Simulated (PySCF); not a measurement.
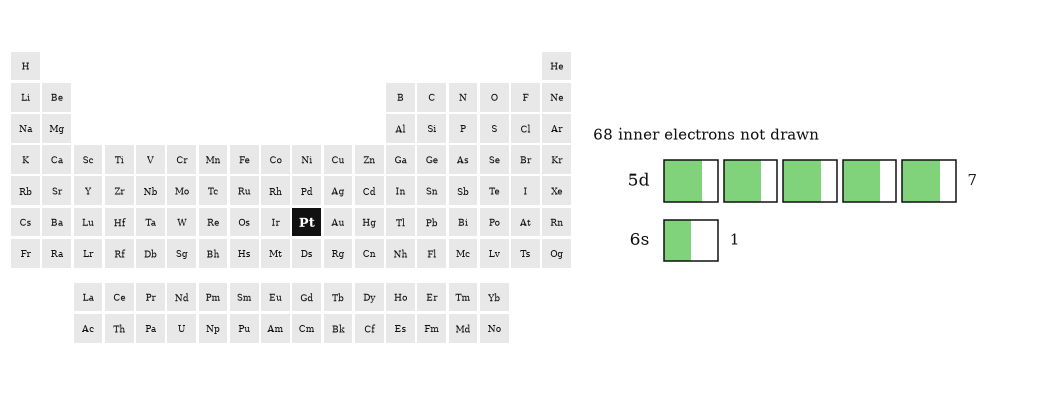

**Figure 1.** Left, the place of platinum in the periodic table; right, the outer shells of the nominal configuration: a box for each of the 2l + 1 orbitals, shaded by the share of the shell that is filled, with the electron count at the right.

## Atomic calculation, with input and output: Pt²⁺

System: Pt²⁺, configuration 1s2 2s2 2p6 3s2 3p6 3d10 4s2 4p6 4d10 4f14 5s2 5p6 5d7 6s1, multiplicity 3.
Method: unrestricted r2SCANh, aug-cc-pVDZ-PP with ECP60, scalar-relativistic core potential (PySCF).

## Input
```python
from pyscf import gto, scf, dft, mp, cc
mol = gto.M(atom="Pt 0 0 0", charge=2, spin=2, symmetry="D2h",
            basis="aug-cc-pVDZ-PP",
            ecp="aug-cc-pVDZ-PP")
mf = dft.UKS(mol, xc="HYB_MGGA_XC_R2SCANH")
mf.irrep_nelec = {'Ag': (3, 3), 'B1g': (1, 1), 'B2g': (1, 0), 'B3g': (1, 0), 'B1u': (1, 1), 'B2u': (1, 1), 'B3u': (1, 1)}
mf.kernel()
```

The script is an equivalent of what the driver set up; the driver started from orbitals of its own, so the log can be shorter than this script's would be, and it computed the properties (radii, ⟨L²⟩, response) afterwards. It held the occupations shell by shell, which the script's counts by irreducible representation don't always enforce.

## Log (extracts)
```
damping factor = 0
level_shift factor = 0
DIIS = <class 'pyscf.scf.diis.CDIIS'>
diis_start_cycle = 1
diis_space = 10
diis_damp = 0
SCF conv_tol = 1e-09
SCF conv_tol_grad = None
number electrons alpha = 9  beta = 7
XC functionals = HYB_MGGA_XC_R2SCANH
    M. Bursch, H. Neugebauer, S. Ehlert, and S. Grimme.,  J. Chem. Phys. 156, 134105 (2022)
cycle= 1 E= -118.214029548071  delta_E= -0.00582  |g|= 0.00675  |ddm|= 0.148
cycle= 2 E= -118.214074526668  delta_E= -4.5e-05  |g|= 0.00109  |ddm|= 0.0124
cycle= 3 E= -118.214075697151  delta_E= -1.17e-06  |g|= 0.000549  |ddm|= 0.00237
cycle= 4 E= -118.214075796756  delta_E= -9.96e-08  |g|= 2.73e-05  |ddm|= 0.000458
cycle= 5 E= -118.214075797448  delta_E= -6.92e-10  |g|= 5.71e-07  |ddm|= 4.53e-05
converged SCF energy = -118.214075797448  <S^2> = 3.0039878  2S+1 = 3.6077626
```

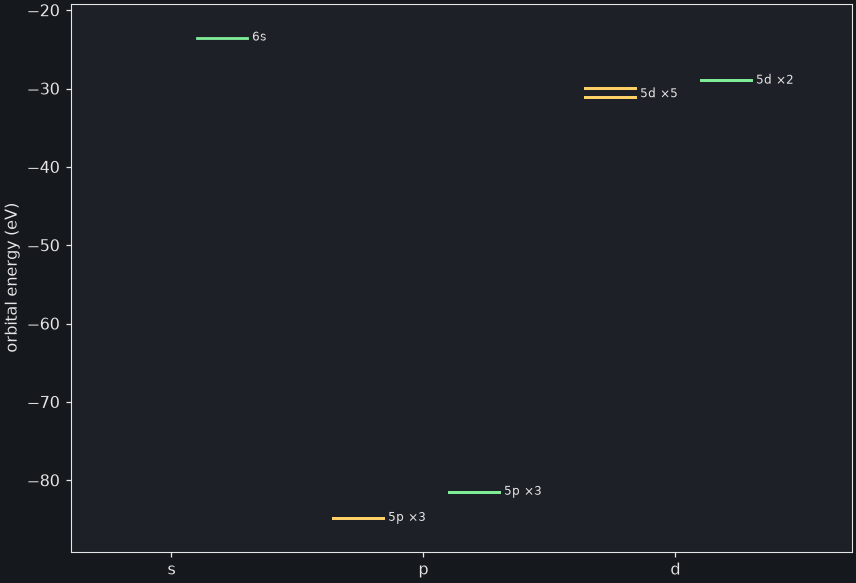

**Figure 2.** Orbital energies of the mean field, from the top down to −84.8 eV, by angular momentum, α spin at the left of each column and β at the right; ×n counts the orbitals under one label. Empty levels that the record names by l alone aren't drawn. The highest filled orbital is 6s β at −23.5 eV, the lowest empty one d β at −25.8 eV.

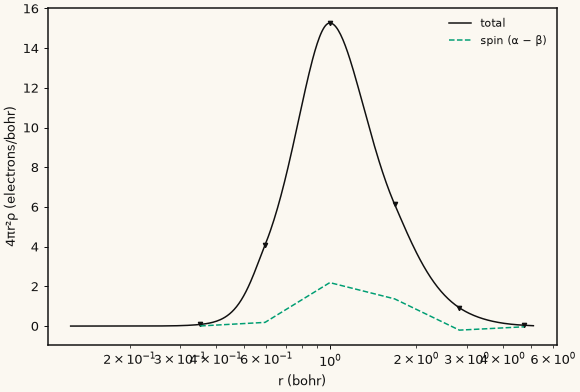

**Figure 3.** Spherically averaged radial density 4πr²ρ of the mean field (valence electrons alone, under a core potential) and its spin part; markers are the stored points, which are sparse, and the line is a monotone interpolation between them. The largest stored value is 15.3 electrons/bohr at r = 1.0 bohr. Root-mean-square radii of the shells: 5s 1.02, 5p 1.18, 5d 1.64, 6s 2.74 bohr.

## Key numbers

| quantity | value |
| --- | --- |
| outcome | converged |
| total energy (valence electrons, under a core potential) | −118.214076 hartree |
| ⟨S²⟩ | 3.004 |
| ⟨L²⟩ | 12.01 |
| SCF iterations | 5 |
| hardware | 1 CPU thread, shared host |
| CPU time | 1.6 s (integrals apart) |

## Remarks

The driver held the occupations shell by shell, and empty d levels lie below the filled 6s. The script shown fixes the counts by irreducible representation only, so by itself it can fall to another configuration. This is not the ground configuration of the species. ⟨S²⟩ is 3.00 where a pure state of this multiplicity has 2.00, so the determinant is spin-contaminated.
